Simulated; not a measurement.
**AlO2: a closer look at a trial structure**

The task, for AlO2: compute bands, density of states and charges.

Program: an electronic-structure code. Level of theory: DFT PBE, scalar-relativistic, plane waves, PAW. These are calculated values, not measurements.

1 further run of the same task is left out (it didn't finish).

## Step 1: The starting structure

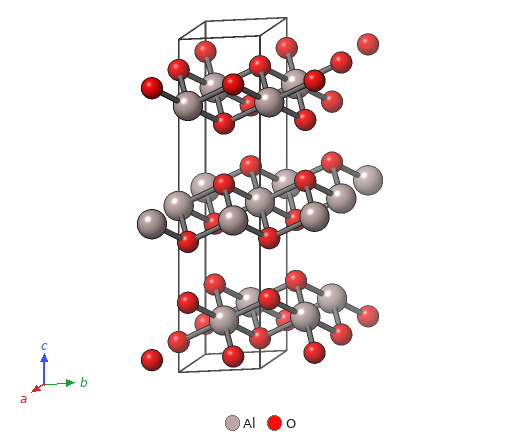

Start, viewed slightly off an axis; aluminium light grey, oxygen red. 2×2×1 cells are drawn. The cell drawn here is the conventional one.

As a file:

```
CELL_PARAMETERS angstrom
1.46206 0.84412 4.02616
-1.46206 0.84412 4.02616
0.00000 -1.68824 4.02616
ATOMIC_POSITIONS crystal
Al 0.50000 0.50000 0.50000
O 0.90853 0.90853 0.90853
O 0.09147 0.09147 0.09147
```

It is the end of an earlier relaxation with the same method, from a database cell with other species swapped in; it needn't be the stable form of this composition. At a tolerance of 0.05 Å it has space group R-3m (No. 166); it has 9.94 Å³/atom, an uncorrected energy of -2.04 eV/atom over the elements.

## Step 2: Electronic structure at the relaxed geometry

Contents of input.yaml:

```yaml
crystal:
  lattice:
    - [1.4620587254, 0.8441199987, 4.0261643515]
    - [-1.4620587254, 0.8441199987, 4.0261643515]
    - [0.0, -1.6882399974, 4.0261643515]
  atoms:
    - { symbol: Al, position: [0.5, 0.5, 0.5] }
    - { symbol: O, position: [0.9085332771, 0.9085332771, 0.9085332771], spin: 0.32 }
    - { symbol: O, position: [0.0914667229, 0.0914667229, 0.0914667229], spin: 0.32 }
basis:
  ecutwfc: 420
kpoints:
  mp_grid: { grid: [18, 18, 18] }
  band_path:
    path:
      - [[0.0, 0.0, 0.0], [0.5, 0.5, 0.5], [0.80402885, 0.19597115, 0.5]]
      - [[0.5, -0.19597115, 0.19597115], [0.5, 0.0, 0.0], [0.0, 0.0, 0.0], [0.34798558, -0.34798558, 0.0]]
      - [[0.65201442, 0.0, 0.34798558], [0.5, 0.0, 0.5], [0.0, 0.0, 0.0]]
    npoints: 14
hamiltonian:
  xc: pbe
scf:
  occupations: { method: gaussian, width: 0.1 }
  n_extra_bands: 7
output:
  forces: true
  stress: true
  eigenvalues: true
  populations: true
  dos: { projected: true, de: 0.02, nscf_kmesh: { grid: [22, 22, 22] } }
  bader: true
  write_density: true
  write_potential: true
  elf: true
  volumetric_format: npy
magnetization:
  spin_polarized: true
checkpoint:
  read: start.run
  write: ck
  compress: false
  write_wavefunctions: false
  write_every: 100000
```

Started as:

```console
$ dft run input.yaml --threads 1 --pin off --max-ram 2560MiB --backend cpu --events-out ev --progress --plain --runs-dir out
```

Log (excerpt; [...] marks lines left out):

```text
Warning: checkpoint.read: spin seed differs: saved 5dd7f0bae2ca…, current 47a3e23ca0aa…; the loaded state replaces the seed-built initial guess (but the starting_ns of a DFT+U solve that opens without the state's occupation matrices), so the run may converge into the producing seed's [...]
Warning: checkpoint.read: basis.fft_grid_basis: the saved state records [[1, 0, -1], [0, 1, -1], [0, 0, 1]]; without it this run's FFT boxes would lie on [[1, -1, 0], [0, 1, 0], [0, -1, 1]]; this run lays them on the saved basis, on which the saved density and orbitals are stored
Warning: RAYON_NUM_THREADS=1 ignored (pool sized by the plan → 1); use --threads N
scf.n_extra_bands = 7 over 8 filled bands (N_el = 15.0): the run solves 15 bands
[...]
Pseudopotentials: kind: paw
Pseudopotential: Al, paw, valence charge 3, recommended cutoff 420 eV (normal), Al.paw
Pseudopotential: O, paw, valence charge 6, recommended cutoff 420 eV (normal), O.paw
Functional definition: PBE
[...]
Crystal: 3 atoms, lattice volume = 29.813 Å³
Basis set: ecut = 420 eV, 565 PW (Γ), FFT grids on a1−a3, a2−a3, a3, exchange–correlation on 40×40×60 points (8 copies of the dense FFT grid, shifted against one another)
Bands: 15, of which v1, the nominal top of the filled ones, is band 8 counted from 1 (7 counted from 0)
Symmetry: 12 space group operations
Space group: R-3m (ITA 166), of the structure as read, at distance tolerance 3.1e-5 Å
Magnetic group: BNS 166.97 (UNI 1327), of the structure as read, at distance tolerance 3.1e-5 Å
k-points: 580 of 5832
[...]
SCF iter   2: F=-1673.548476 eV  HF=-1673.548476 eV  |F-HF|=2.27e-13  |Δ(HF+E_count)|=   4.51e-9  Δρ=5.77e-8 (↑5.77e-8 ↓4.33e-8)  dr2=1.75e-12  dr2_m=1.15e-13  M=0.649 μB ∫|m|=0.674 μB  ethr=1.00e-12  ⟨swp⟩=8.7  Hψ=93813  notcnv=0
[...]
NSCF: frozen V_eff on 101 k-points
NSCF: frozen V_eff on 1024 k-points
SCF converged after 2 iterations
Magnetization: 0.6485 μB (7.8243 up, 7.1757 down)
Absolute magnetization: 0.6743 μB (∫|ρ↑−ρ↓|, with the PAW one-centre terms)
Spin contamination: 0.0016 ħ² per cell (⟨S²⟩ above its minimum at these occupations)
Per-site moments (μB) at R_I (Å): [(-0.0010677174433097363, 0.7907923889233666), (0.2941710430253573, 0.7907923889233666), (0.2941710430253573, 0.7907923889233666)]
Free energy (F): -1673.548476 eV
[...]
E sigma→0 (E₀):  -1673.545935 eV
Entropy (-TS):   -0.005082 eV (-1.694 meV/atom)
Fermi energy:    5.406558 eV
[...]
--- Forces (eV/Å), atoms counted from 1 ---
  atom   1  Al    -0.00000000     0.00000000    -0.00000000
  atom   2  O      0.00000000     0.00000000     0.00009720
  atom   3  O     -0.00000000    -0.00000000    -0.00009720
[...]
--- Stress (GPa, compression-positive) ---
       -0.000720       0.000000       0.000000
        0.000000      -0.000720      -0.000000
        0.000000      -0.000000      -0.001137
  P = ⅓ Tr σ = -0.0009 GPa (-0.009 kbar)
--- Band table (eV; the first three rows and the last of 1160) ---
  k-point 0 ↑: bands = ["-14.2186", "-11.1019", "-0.2606", "3.3934", "3.3934", "4.0462", "4.0462", "5.5912", "11.1445", "14.9452", "20.6112", "20.6112", "20.7514", "21.9407", "21.9407"]
[...]
--- Löwdin populations: 3 sites ---
  site symbol       q [e]    m [muB]
     0     Al      1.7100    -0.0257
     1      O      6.5913     0.3370
     2      O      6.5913     0.3370
  spilling = 0.007164 (of n_electrons = 15.000000)
--- Bader charges: 3 sites ---
  site symbol  charge [e]  shift [e]    m [muB]
     0     Al      2.5390     0.0019    -0.0024
     1      O     -1.2695     0.0010     0.3255
     2      O     -1.2695     0.0010     0.3255
  estimated error of the sums over rays = 3.2e-4 e
```

Run time: 78 s. Hardware: 1 thread of Arm Neoverse V1, shared host; peak memory 0.63 GiB.

start.run is the saved state of the run that this one goes on from.

Site by site:

```tsv
atom	moment in the atom's sphere (μB)	Löwdin electrons	Bader charge (e)	Bader volume (Å³)
Al1	0.00	1.71	+2.54	3.4
O2	0.29	6.59	-1.27	13.2
O3	0.29	6.59	-1.27	13.2
```

From bands.tsv, the levels nearest the Fermi level at the path's corners, in eV from the Fermi level:

```tsv
point	band 6 dn	band 7 up	band 7 dn	band 8 up	band 8 dn	band 9 up	band 9 dn
Γ	-1.07	-1.36	-1.07	0.18	1.24	5.74	5.91
T	-1.87	-0.95	-0.65	-0.95	-0.65	7.39	7.67
H2	-2.50	-1.92	-1.33	-0.40	0.51	11.05	11.18
H0	-2.50	-1.92	-1.33	-0.40	0.51	11.05	11.18
L	-1.83	-1.72	-1.43	-0.35	0.64	9.92	9.99
Γ	-1.07	-1.36	-1.07	0.18	1.24	5.74	5.91
S0	-2.44	-2.08	-1.43	-0.34	0.58	11.10	11.24
S2	-2.44	-2.08	-1.43	-0.34	0.58	11.10	11.24
F	-1.76	-1.19	-0.91	-1.01	-0.09	8.90	8.98
Γ	-1.07	-1.36	-1.07	0.18	1.24	5.74	5.91
```

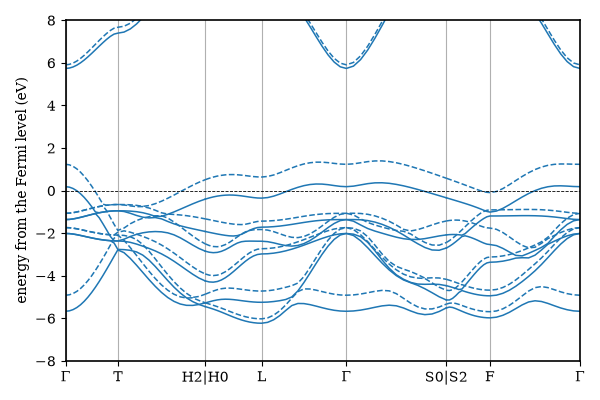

Bands along the path. Spin down is dashed. Deeper bands lie below the window drawn.

States per cell in windows of 1 eV, from dos.tsv and pdos.tsv (zero at the Fermi level):

```
from  to  total  Al 3p  O 2p
  -6  -5   1.46   0.07  1.17
  -5  -4   1.95   0.20  1.58
  -4  -3   1.54   0.13  1.31
  -3  -2   2.25   0.13  2.06
  -2  -1   2.54   0.06  2.44
  -1   0   1.15   0.01  1.10
   0   1   0.83   0.01  0.80
   1   2   0.17   0.00  0.16
   2   3   0.00   0.00  0.00
   3   4   0.00   0.00  0.00
   4   5   0.00   0.00  0.00
   5   6   0.00   0.00  0.00
```

A further 4 or so states lie below the table's range.

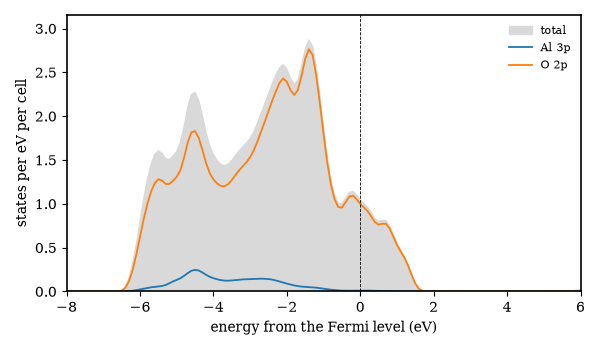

Total and projected density of states, smoothed over about 0.40 eV.

Axes a, b and c in the maps are those of this run's conventional cell (a, b, c = 2.924, 2.924, 12.078 Å).

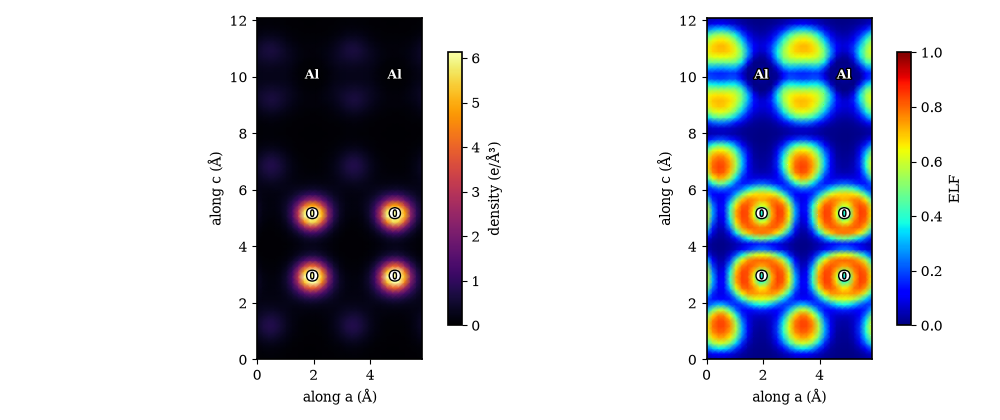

Density (left) and ELF (right) in a lattice plane of the grid's cell (edges 2.92 and 12.08 Å, at 0.333 of the third edge), which holds Al and O. Only atoms in the plane are labelled; the density scale stops at 6.13 e/Å³. Both are smooth fields of the valence electrons: close to the nuclei they are not physical.

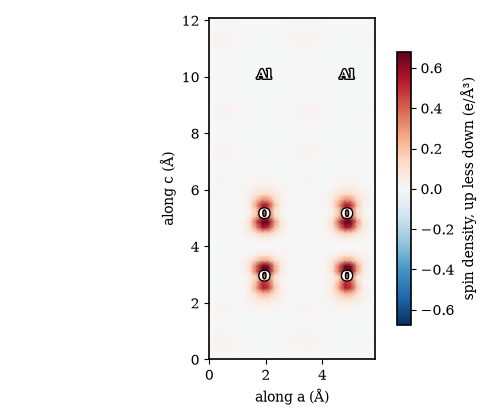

Spin density in a lattice plane of the grid's cell (edges 2.92 and 12.08 Å, at 0.333 of the third edge), which holds Al and O.

The highest ELF values outside the cores: 0.88 on the O–Al line, 0.6 Å from O.

## Step 3: Changing settings: ecutrho_ratio 6

Contents of input.yaml:

```yaml
crystal:
  lattice:
    - [1.4620587254, 0.8441199987, 4.0261643515]
    - [-1.4620587254, 0.8441199987, 4.0261643515]
    - [0.0, -1.6882399974, 4.0261643515]
  atoms:
    - { symbol: Al, position: [0.5, 0.5, 0.5] }
    - { symbol: O, position: [0.9085332771, 0.9085332771, 0.9085332771], spin: 0.32 }
    - { symbol: O, position: [0.0914667229, 0.0914667229, 0.0914667229], spin: 0.32 }
basis:
  ecutwfc: 420
  ecutrho_ratio: 6
kpoints:
  mp_grid: { grid: [18, 18, 18] }
hamiltonian:
  xc: pbe
scf:
  occupations: { method: gaussian, width: 0.1 }
output:
  forces: true
  eigenvalues: true
  stress: true
magnetization:
  spin_polarized: true
```

Started as:

```console
$ dft run input.yaml --threads 1 --pin off --max-ram 2560MiB --backend cpu --events-out ev --progress --plain --runs-dir out
```

Log (excerpt; [...] marks lines left out):

```text
Warning: RAYON_NUM_THREADS=1 ignored (pool sized by the plan → 1); use --threads N
[...]
[... 4 set-up lines as earlier in the session ...]
[...]
Crystal: 3 atoms, lattice volume = 29.813 Å³
Basis set: ecut = 420 eV, 565 PW (Γ), FFT grids on a1−a3, a2−a3, a3, exchange–correlation on 48×48×72 points (8 copies of the dense FFT grid, shifted against one another)
Bands: 12, of which v1, the nominal top of the filled ones, is band 8 counted from 1 (7 counted from 0)
[... 2 set-up lines as earlier in the session ...]
Magnetic group: BNS 166.97 (UNI 1327), of the structure as read, at distance tolerance 3.1e-5 Å
k-points: 580 of 5832
[...]
Spin contamination: 0.0016 ħ² per cell (⟨S²⟩ above its minimum at these occupations)
Per-site moments (μB) at R_I (Å): [(-0.0010688051853855148, 0.7907923889233666), (0.29419437299117907, 0.7907923889233666), (0.29419437299117907, 0.7907923889233666)]
Free energy (F): -1673.548480 eV
[...]
E sigma→0 (E₀):  -1673.545939 eV
Entropy (-TS):   -0.005082 eV (-1.694 meV/atom)
Fermi energy:    5.406559 eV
[...]
--- Forces (eV/Å), atoms counted from 1 ---
  atom   1  Al    -0.00000000     0.00000000    -0.00000000
  atom   2  O      0.00000000     0.00000000     0.00009574
  atom   3  O     -0.00000000    -0.00000000    -0.00009574
[...]
--- Stress (GPa, compression-positive) ---
       -0.000711       0.000000       0.000000
        0.000000      -0.000711      -0.000000
        0.000000      -0.000000      -0.001115
  P = ⅓ Tr σ = -0.0008 GPa (-0.008 kbar)
--- Band table (eV; the first three rows and the last of 1160) ---
  k-point 0 ↑: bands = ["-14.2186", "-11.1019", "-0.2606", "3.3934", "3.3934", "4.0462", "4.0462", "5.5912", "11.1445", "14.9452", "20.6112", "20.6112"]
[...]
```

Run time: 43 s. Hardware: 1 thread of Arm Neoverse V1, shared host; peak memory 0.59 GiB.

```tsv
run	ending	energy change	pressure (GPa)	gap (eV)	abs. moment (μB)	force (eV/Å)	cycles	time
step 2	converged	0	0.0	0.00	0.67	0.00	-	78 s
variant	converged	0.0 meV/atom	0.0	0.00	0.67	0.00	14	43 s
```

Changing the numerical grids leaves the energy as it was (0.0 meV/atom).

## Step 4: Results

| quantity | value |
| --- | --- |
| gap | none (metal) |
| states at the Fermi level | 1.01 per eV per cell |
| Bader charges | Al +2.54, O -1.27 e |

**Reading.** There is no gap at this level. Of the projected weight within 0.25 eV of the Fermi level, the largest part is O 2p (97 %). Charge transfer between the atoms is strong (Bader charges up to 2.5 e). Other magnetic orders were not searched.
